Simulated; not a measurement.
**H₂SeSiZn: density, localisation and related maps**

```yaml
atoms:
  - { symbol: Se, position_ang: [-1.7257, 2.0957, 0.4314] }
  - { symbol: Si, position_ang: [-2.0840, 1.0883, 2.2473] }
  - { symbol: Zn, position_ang: [0.3911, 1.0797, 3.6998] }
  - { symbol: H, position_ang: [-2.7200, 1.7055, 3.4506] }
  - { symbol: H, position_ang: [-2.1129, -0.3977, 2.4037] }
```

Geometry: B3LYP-D3(BJ)/def2-SVP.

All numbers below come from an electronic-structure code, isolated molecule in a Gaussian basis; Kohn-Sham density functional theory, functional PBE0.

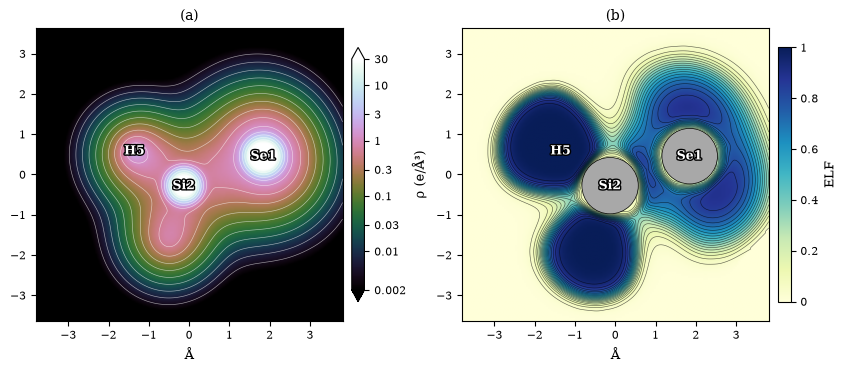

Figure 1. (a) total electron density; (b) ELF on the plane of atoms Se1, Si2 and H5. Grey discs cover the atomic cores in the ELF map.

### What do the fields say about this system?

Atoms in the plane: Se, Si and H.
Si–Se (2.11 Å): the density is about 0.87 e/Å³ at the midpoint; the ELF peaks at about 0.80 between the atoms; localised, covalent bonding.
Si–H (1.49 Å): ρ is about 0.8 e/Å³ halfway; the ELF climbs to about 1 towards the hydrogen, as it does in any bond to H.
The ELF also peaks beside Se1, away from the bonds: lone-pair regions.

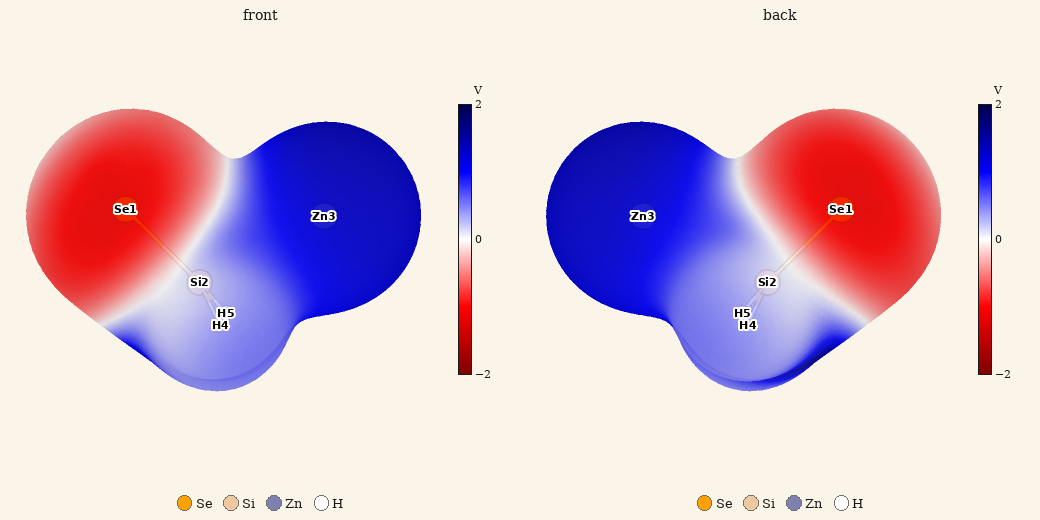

Figure 2. The molecular electrostatic potential painted on the density surface at 0.002 e/bohr³, seen across its widest extent and from behind; red is negative and blue positive.

### Where is the surface potential most negative and most positive?

The most negative region (about −1.1 V, or −25 kcal/mol for a unit charge) lies over Se1, the most positive (about +1.6 V, or +37 kcal/mol for a unit charge) over Si2.

### How polar is the molecule by this calculation?

Its dipole moment is 4.00 D.

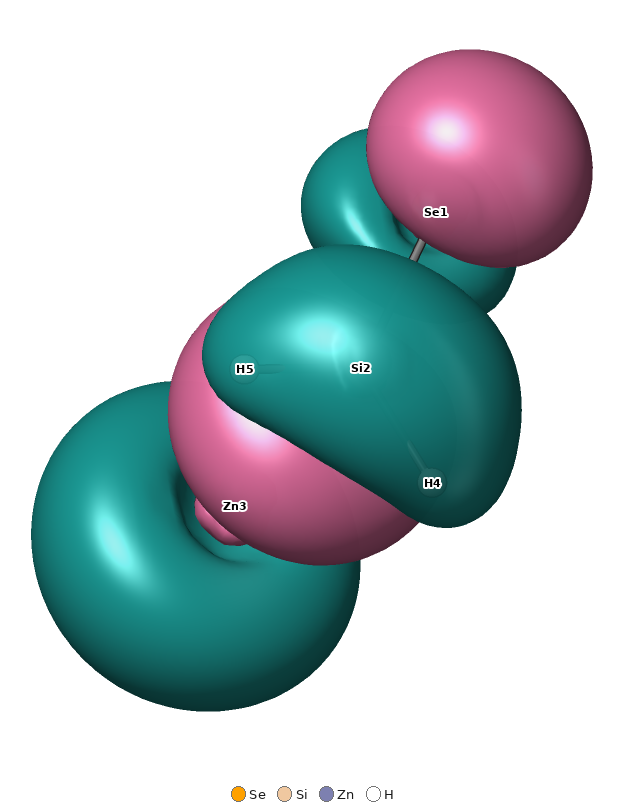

Figure 3. The LUMO at ±0.06 Å⁻³ᐟ² (teal and pink are the two phases), seen at an oblique angle.

### Where does this orbital lie, and at what energy?

Its weight (Hirshfeld) is mainly on Zn3 (40 %), Si2 (35 %) and Se1 (20 %). Its energy is −2.94 eV.

Timing: the run behind this (5 atoms in its input) took 16 s on one thread of Arm Neoverse V1. Launch command: `dft run input.yaml --threads 1 --pin off --max-ram 2610MiB --events-out events.jsonl --progress --plain --runs-dir runs`. The host was shared, and the program was a development build.
